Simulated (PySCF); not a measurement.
C6H7F2N

```yaml
atoms:
  - { symbol: N, position_ang: [3.2830, 1.2100, -0.5913] }
  - { symbol: C, position_ang: [2.4242, 0.4588, -0.5964] }
  - { symbol: C, position_ang: [1.3238, -0.4917, -0.5662] }
  - { symbol: F, position_ang: [1.8123, -1.7605, -0.3243] }
  - { symbol: C, position_ang: [0.3238, -0.1190, 0.5293] }
  - { symbol: C, position_ang: [-0.9453, -0.9955, 0.5342] }
  - { symbol: C, position_ang: [-1.7625, 0.1847, -0.0183] }
  - { symbol: C, position_ang: [-0.5489, 1.1013, 0.1749] }
  - { symbol: F, position_ang: [-0.1629, 1.7767, -0.9560] }
  - { symbol: H, position_ang: [0.8419, -0.5215, -1.5540] }
  - { symbol: H, position_ang: [0.8506, -0.0500, 1.4828] }
  - { symbol: H, position_ang: [-1.2431, -1.3018, 1.5333] }
  - { symbol: H, position_ang: [-0.8949, -1.8751, -0.1035] }
  - { symbol: H, position_ang: [-2.0258, 0.0817, -1.0686] }
  - { symbol: H, position_ang: [-2.6490, 0.4619, 0.5455] }
  - { symbol: H, position_ang: [-0.6348, 1.8490, 0.9670] }
```

Geometry: GFN2-xTB.

Method: PBE0/pcSseg-1, SCF density, gas phase, non-relativistic (PySCF 2.14.0).

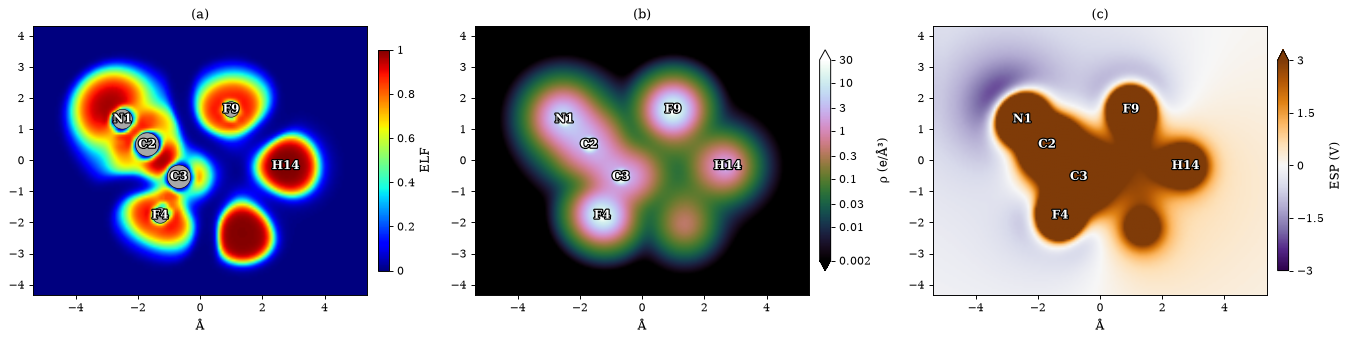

Figure 1. (a) ELF; (b) electron density; (c) molecular electrostatic potential on the plane of atoms C2, C3 and F4. Grey discs cover the atomic cores in the ELF map.

**Describe what can be read from this map.**

- Atoms in the plane: N, C, F and H.
- C–N (1.14 Å): ρ is about 3.6 e/Å³ halfway; the ELF peaks at about 0.85 between the atoms: a multiple bond.
- C–F (1.38 Å): ρ at the midpoint is about 2.1 e/Å³, with its minimum of 1.7 e/Å³ about 0.5 Å from C; the ELF peaks at about 0.85 between the atoms, as expected for a polar covalent bond.
- C–C (1.45 Å): the density is about 1.9 e/Å³ at the midpoint; the ELF peaks at about 0.95 between the atoms; localised, covalent bonding.
- The ELF also peaks beside F4, N1 and F9, away from the bonds: lone-pair regions.
- In this plane, outside the dense part of the molecule, the potential is most negative (−2.1 V) near N1.

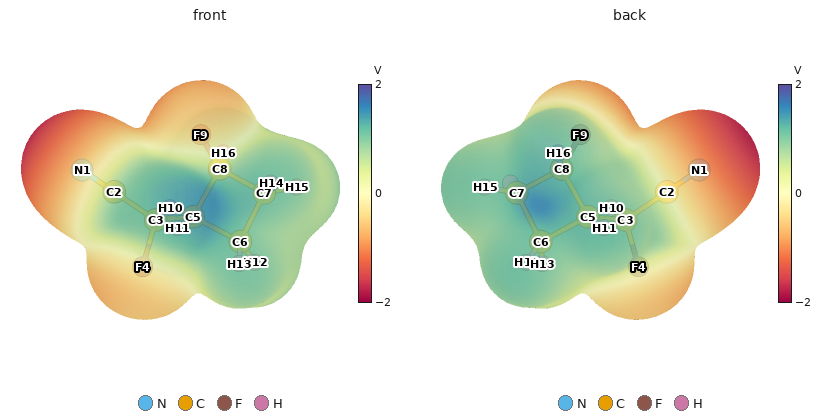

Figure 2. The electrostatic potential painted on the density surface at 0.002 e/bohr³, seen from the front and from behind; red is negative and blue positive.

**Describe the electrostatic potential map.**

The most negative region (about −1.8 V) lies over N1, the most positive (about +1.5 V) over the C and H atoms. N1 is a likely acceptor of a hydrogen bond.

**How polar is the molecule by this calculation?**

Its dipole moment is 4.76 D.

Cost: the PBE0/pcSseg-1 NMR shielding run behind this (16 atoms in its input) took 57 s (wall time) on one thread of Arm Neoverse N1, with a peak memory of 0.83 GiB. The host was shared with other jobs, which can slow a run.
